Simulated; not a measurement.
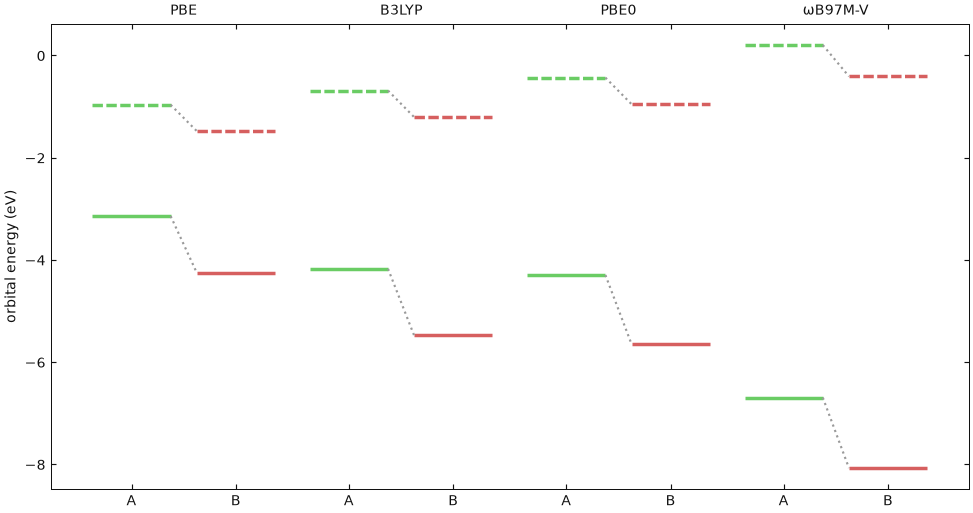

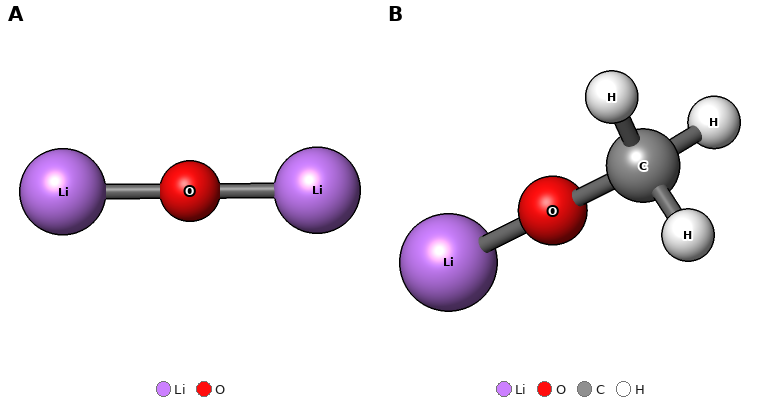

One change: A, Li₂O (SMILES [Li][O][Li]), becomes B, CH₃LiO (SMILES [Li][O]C). Li on O is replaced by CH₃. HOMO (solid) and LUMO (dashed) computed in def2-TZVPP at PBE0-D4/def2-TZVP geometries, both minima by their frequencies, gas phase. Empty levels above zero depend strongly on the basis.

What does the change do to HOMO and LUMO?

Answer. PBE: the HOMO falls by 1.11 eV, the LUMO falls by 0.51 eV, and the separation goes from 2.18 to 2.77 eV. B3LYP: the HOMO falls by 1.30 eV, the LUMO falls by 0.52 eV, and the separation goes from 3.49 to 4.27 eV. PBE0: the HOMO falls by 1.35 eV, the LUMO falls by 0.52 eV, and the separation goes from 3.86 to 4.70 eV. ωB97M-V: the HOMO falls by 1.38 eV, the LUMO falls by 0.61 eV, and the separation goes from 6.90 to 7.66 eV.

Do the functionals agree on the effect?

Answer. They agree on the direction for both levels; the HOMO shift lies between −1.38 and −1.11 eV and the LUMO shift between −0.61 and −0.51 eV, while the separations themselves differ by up to 4.9 eV between functionals.
